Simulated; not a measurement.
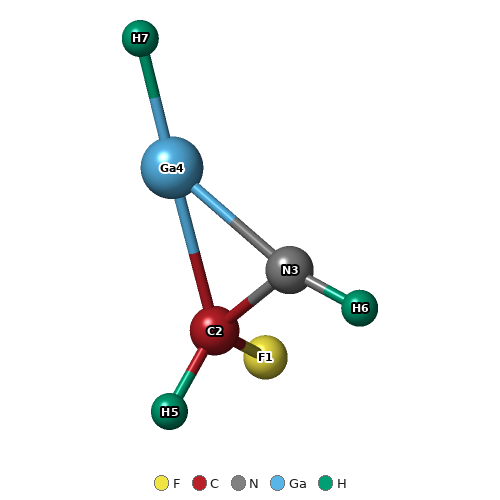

The system is CH₃FGaN (SMILES F[CH]1[NH][GaH]1) with the probe H2O; the picture shows it without the atoms that are moved over the map. The probe is moved over a plane parallel to the molecule's main plane, 3.81 Å above it. Coordinates scanned: (1) x of the probe's O atom; (2) y of the probe's O atom. Nothing is relaxed (molecule and probe rigid, the probe upright with O nearest the plane). Grid: 13 × 9 points. Points are written as (first, second). All energies are given in kcal/mol relative to the lowest grid point. The calculation used an electronic-structure code, RKS PBE0-D4/def2-SVPD.

Range: x of the probe's O atom from −4.26 to 4.26 Å; y of the probe's O atom from −2.84 to 2.84 Å.

Question: What will the energy surface look like?

Answer: The lowest grid point is at (−2.13 Å, −0.71 Å). The highest grid point, (4.26 Å, −1.42 Å), lies 2.65 kcal/mol above the lowest. Fitted over the points near the minimum, the curvatures are about 0.024 and 0.039 eV/Å² along the soft and the stiff direction.

| y of the probe's O atom ↓, x of the probe's O atom → | −4.26 | −3.55 | −2.84 | −2.13 | −1.42 | −0.71 | 0.00 | 0.71 | 1.42 | 2.13 | 2.84 | 3.55 | 4.26 |
| --- | --- | --- | --- | --- | --- | --- | --- | --- | --- | --- | --- | --- | --- |
| 2.84 | 1.99 | 1.92 | 1.87 | 1.83 | 1.78 | 1.67 | 1.54 | 1.51 | 1.66 | 1.94 | 2.19 | 2.36 | 2.45 |
| 2.13 | 1.85 | 1.73 | 1.63 | 1.56 | 1.48 | 1.33 | 1.14 | 1.09 | 1.30 | 1.71 | 2.11 | 2.37 | 2.49 |
| 1.42 | 1.69 | 1.47 | 1.26 | 1.12 | 1.02 | 0.89 | 0.75 | 0.73 | 0.97 | 1.47 | 2.01 | 2.37 | 2.52 |
| 0.71 | 1.52 | 1.18 | 0.84 | 0.59 | 0.49 | 0.49 | 0.58 | 0.64 | 0.82 | 1.34 | 1.95 | 2.38 | 2.56 |
| 0.00 | 1.38 | 0.94 | 0.48 | 0.16 | 0.12 | 0.33 | 0.66 | 0.83 | 0.95 | 1.43 | 2.02 | 2.44 | 2.60 |
| −0.71 | 1.32 | 0.84 | 0.32 | 0.00 | 0.06 | 0.42 | 0.81 | 1.03 | 1.24 | 1.69 | 2.20 | 2.53 | 2.64 |
| −1.42 | 1.35 | 0.89 | 0.42 | 0.15 | 0.27 | 0.67 | 1.07 | 1.32 | 1.60 | 2.00 | 2.39 | 2.60 | 2.65 |
| −2.13 | 1.45 | 1.08 | 0.72 | 0.53 | 0.66 | 1.04 | 1.41 | 1.69 | 1.97 | 2.27 | 2.51 | 2.62 | 2.64 |
| −2.84 | 1.59 | 1.33 | 1.09 | 0.98 | 1.10 | 1.40 | 1.73 | 2.00 | 2.23 | 2.43 | 2.56 | 2.61 | 2.61 |

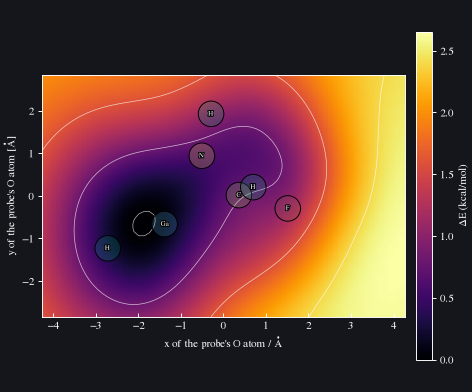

The picture shows a smooth colour map with a few white contour lines, labelled circles for the molecule's atoms, projected on the plane. Between grid points the surface is interpolated.

The whole map (117 points run) took 25 min on 1 thread of Arm Neoverse V2, on a shared host.
